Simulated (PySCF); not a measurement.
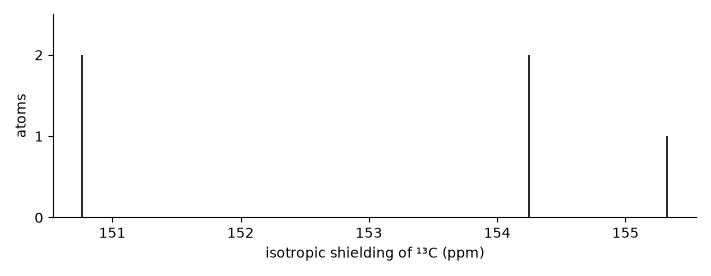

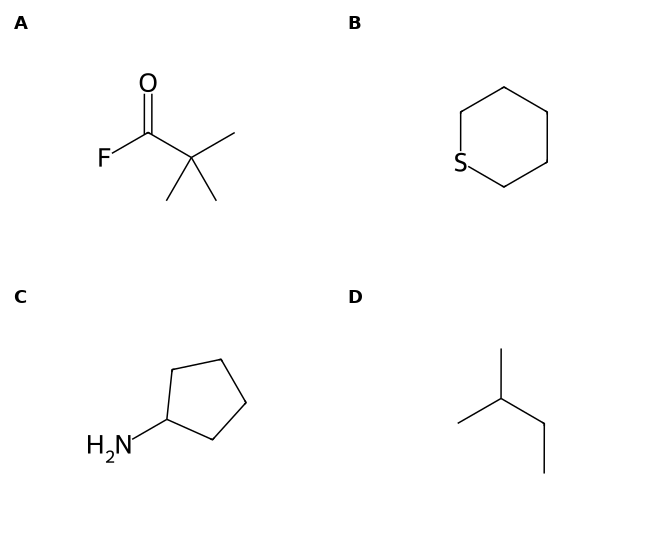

The sticks are computed shieldings of one of the molecules, for one fixed geometry (PBE0-D3(BJ)/def2-TZVP) with near-equal lines merged to their mean. Low shielding means a high chemical shift. Method: GIAO PBE0/pcSseg-2 NMR shielding, non-relativistic, gas phase (PySCF 2.14.0).

Which molecule gives this pattern?

Answer. B, `C1CCSCC1`. Its 5 C atoms give lines at 150.8 (2 atoms), 154.2 (2 atoms), 155.3 ppm.

Time and hardware: 4 timed runs behind this (PBE0/pcSseg-2 NMR shielding; inputs of 16 to 17 atoms) took 38 to 50 s of wall time each, on one thread of AMD EPYC 9R45 or Intel Xeon 6975P-C. The hosts were shared, so the times are rough.
